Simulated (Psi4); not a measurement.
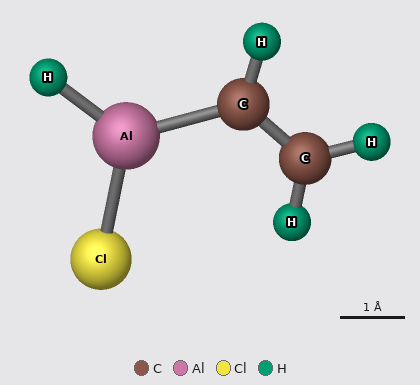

Fig. 1: The input geometry (ball-and-stick view, seen at a tilt). Sticks mark near contacts.

# Single-point calculation, with input and output: C$_{2}$H$_{4}$AlCl

- system: C$_{2}$H$_{4}$AlCl, SMILES C=[CH][AlH][Cl]
- method: B3LYP/cc-pVDZ, RKS (Psi4 1.11)

The run did not end well. The geometry comes from this level: PBE0-D4/def2-TZVP.

## Input (input.in)
```
memory 1600 MB

molecule system {
  0 1
  C     -0.360500     1.303800    -0.310600
  C      0.455600     0.478900     0.350300
  Al     0.279600    -1.437300     0.212700
  Cl    -1.264200    -2.156100    -1.022900
  H     -1.156200     0.930300    -0.951000
  H     -0.276800     2.387000    -0.246600
  H      1.226800     0.936000     0.970800
  H      1.187800    -2.499800     0.941600
  symmetry c1
}

set {
  basis cc-pVDZ
  scf_type df
  diis false
  scf_initial_accelerator none
  maxiter 80
}

energy('b3lyp')
```

Hardware: 1 thread of Intel Xeon (Granite Rapids), 16 GiB of memory available, shared host.

Command:
```bash
psi4 input.in input.out -n 1
```

## The program's output
```
Psi4 1.11 release

   => Loading Basis Set <=

    Name: CC-PVDZ
    Role: ORBITAL
    Keyword: BASIS

         ---------------------------------------------------------
                                   SCF
                              RKS Reference
                        1 Threads,   1525 MiB Core
         ---------------------------------------------------------

  ==> Geometry <==

    Molecular point group: c1
    Full point group: C1

    Geometry (in Angstrom), charge = 0, multiplicity = 1:

       Center              X                  Y                   Z               Mass
    ------------   -----------------  -----------------  -----------------  -----------------
         C            0.023279231323     2.315308964173     0.009841552058    12.000000000000
         C            0.839379231323     1.490408964173     0.670741552058    12.000000000000
         AL           0.663379231323    -0.425791035827     0.533141552058    26.981538530000
         CL          -0.880420768677    -1.144591035827    -0.702458447942    34.968852682000
         H           -0.772420768677     1.941808964173    -0.630558447942     1.007825032230
         H            0.106979231323     3.398508964173     0.073841552058     1.007825032230
         H            1.610579231323     1.947508964173     1.291241552058     1.007825032230
         H            1.571579231323    -1.488291035827     1.262041552058     1.007825032230

  Running in c1 symmetry.

  Rotational constants: A =      0.28788  B =      0.08789  C =      0.06733 [cm^-1]
  Rotational constants: A =   8630.52959  B =   2634.93917  C =   2018.64093 [MHz]
  Nuclear repulsion =  172.957670444223368

  Charge       = 0
  Multiplicity = 1
  Electrons    = 46
  Nalpha       = 23
  Nbeta        = 23

  ==> Algorithm <==

  SCF Algorithm Type is DF.
  DIIS disabled.
  MOM disabled.
  Fractional occupation disabled.
  Guess Type is SAD.
  Energy threshold   = 1.00e-06
  Density threshold  = 1.00e-06
  Integral threshold = 1.00e-12

  ==> Primary Basis <==

  Basis Set: CC-PVDZ
    Blend: CC-PVDZ
    Number of shells: 40
    Number of basis functions: 84
    Number of Cartesian functions: 88
    Spherical Harmonics?: true
    Max angular momentum: 2

  ==> DFT Potential <==

   => LibXC <=

    Version 7.1.2

   => Composite Functional: B3LYP <=

    B3LYP Hyb-GGA Exchange-Correlation Functional

    Deriv               =              1
    GGA                 =           TRUE
    Meta                =          FALSE

    Exchange Hybrid     =           TRUE
    MP2 Hybrid          =          FALSE

   => Exchange Functionals <=

    0.0800   Slater exchange
    0.7200         Becke 88

   => Exact (HF) Exchange <=

    0.2000               HF

   => Correlation Functionals <=

    0.1900   Vosko, Wilk & Nusair (VWN5_RPA)
    0.8100   Lee, Yang & Parr

   => LibXC Density Thresholds  <==

    XC_HYB_GGA_XC_B3LYP:  1.00E-15

   => Molecular Quadrature <=

    Radial Scheme          =       TREUTLER
    Pruning Scheme         =           NONE
    Nuclear Scheme         =       TREUTLER

    Blocking Scheme        =         OCTREE
    BS radius alpha        =              1
    Pruning alpha          =              1
    Radial Points          =             75
    Spherical Points       =            302
    Total Points           =         172929
    Total Blocks           =           1343
    Max Points             =            256
    Max Functions          =             84
    Weights Tolerance      =       1.00E-15

   => Loading Basis Set <=

    Name: (CC-PVDZ AUX)
    Role: JKFIT
    Keyword: DF_BASIS_SCF

  ==> Integral Setup <==

  DFHelper Memory: AOs need 0.027 GiB; user supplied 0.757 GiB.
  SCF_SUBTYPE=INCORE selected. In-core MEM_DF algorithm will be used.
  Using in-core AOs.

  ==> MemDFJK: Density-Fitted J/K Matrices <==

    J tasked:                   Yes
    K tasked:                   Yes
    wK tasked:                   No
    Memory [MiB]:               775
    Algorithm:                 Core
    Schwarz Cutoff:           1E-12
    Mask sparsity (%):       0.4535
    Fitting Condition:        1E-10

   => Auxiliary Basis Set <=

  Basis Set: (CC-PVDZ AUX)
    Blend: CC-PVDZ-JKFIT
    Number of shells: 156
    Number of basis functions: 456
    Number of Cartesian functions: 522
    Spherical Harmonics?: true
    Max angular momentum: 3

  Cached 100.0% of DFT collocation blocks in 0.360 [GiB].

  Minimum eigenvalue in the overlap matrix is 3.4829336511E-03.
  Reciprocal condition number of the overlap matrix is 6.9218110225E-04.
    Using symmetric orthogonalization.

  ==> Pre-Iterations <==

  SCF Guess: Superposition of Atomic Densities via on-the-fly atomic UHF (no occupation information).

   -------------------------
    Irrep   Nso     Nmo
   -------------------------
     A         84      84
   -------------------------
    Total      84      84
   -------------------------

  ==> Iterations <==

                           Total Energy        Delta E     RMS |[F,P]|

   @DF-RKS iter SAD:  -780.70573412675583   -7.80706e+02   0.00000e+00
   @DF-RKS iter   1:  -781.04291928749888   -3.37185e-01   8.19196e-03
   @DF-RKS iter   2:  -780.79563163868363    2.47288e-01   1.07611e-02
   @DF-RKS iter   3:  -778.24004994103564    2.55558e+00   2.11832e-02
   @DF-RKS iter   4:  -758.51643264058873    1.97236e+01   4.52906e-02
   @DF-RKS iter   5:  -690.22538217880049    6.82911e+01   8.80266e-02
   @DF-RKS iter   6:  -682.32717696476118    7.89821e+00   5.01750e-02
   @DF-RKS iter   7:  -506.63886156455419    1.75688e+02   1.13073e-01
   @DF-RKS iter   8:  -634.01333586925750   -1.27374e+02   3.50809e-02
   @DF-RKS iter   9:  -436.51942416826506    1.97494e+02   1.09531e-01
[... 61 lines of further cycles ...]
   @DF-RKS iter  71:  -437.05953617977912    1.94128e+02   1.07092e-01
   @DF-RKS iter  72:  -631.18727109433405   -1.94128e+02   3.54441e-02
   @DF-RKS iter  73:  -437.05953617978003    1.94128e+02   1.07092e-01
   @DF-RKS iter  74:  -631.18727109433439   -1.94128e+02   3.54441e-02
   @DF-RKS iter  75:  -437.05953617978014    1.94128e+02   1.07092e-01
   @DF-RKS iter  76:  -631.18727109433462   -1.94128e+02   3.54441e-02
   @DF-RKS iter  77:  -437.05953617977946    1.94128e+02   1.07092e-01
   @DF-RKS iter  78:  -631.18727109433416   -1.94128e+02   3.54441e-02
   @DF-RKS iter  79:  -437.05953617977963    1.94128e+02   1.07092e-01
   @DF-RKS iter  80:  -631.18727109433416   -1.94128e+02   3.54441e-02

PsiException: Could not converge SCF iterations in 80 iterations.

  Failed to converge.

psi4.driver.p4util.exceptions.SCFConvergenceError: Could not converge SCF iterations in 80 iterations.

Printing out the relevant lines from the Psithon --> Python processed input file:
    core.set_global_option("BASIS", "cc-pVDZ")
    core.set_global_option("SCF_TYPE", "df")
    core.set_global_option("DIIS", "false")
    core.set_global_option("SCF_INITIAL_ACCELERATOR", "none")
    core.set_global_option("MAXITER", 80)
--> energy('b3lyp')

!------------------------------------------------------!
!                                                      !
!  Could not converge SCF iterations in 80 iterations. !
!                                                      !
!------------------------------------------------------!

    Psi4 run time: 0:00:21.30
```

## Outcome

| quantity | value |
| --- | --- |
| outcome | not converged |
| wall time | 22 s |
| peak memory | 0.64 GiB |

## Diagnosis

The run did not converge: “Could not converge SCF iterations in 80 iterations.” Its last values are not results.
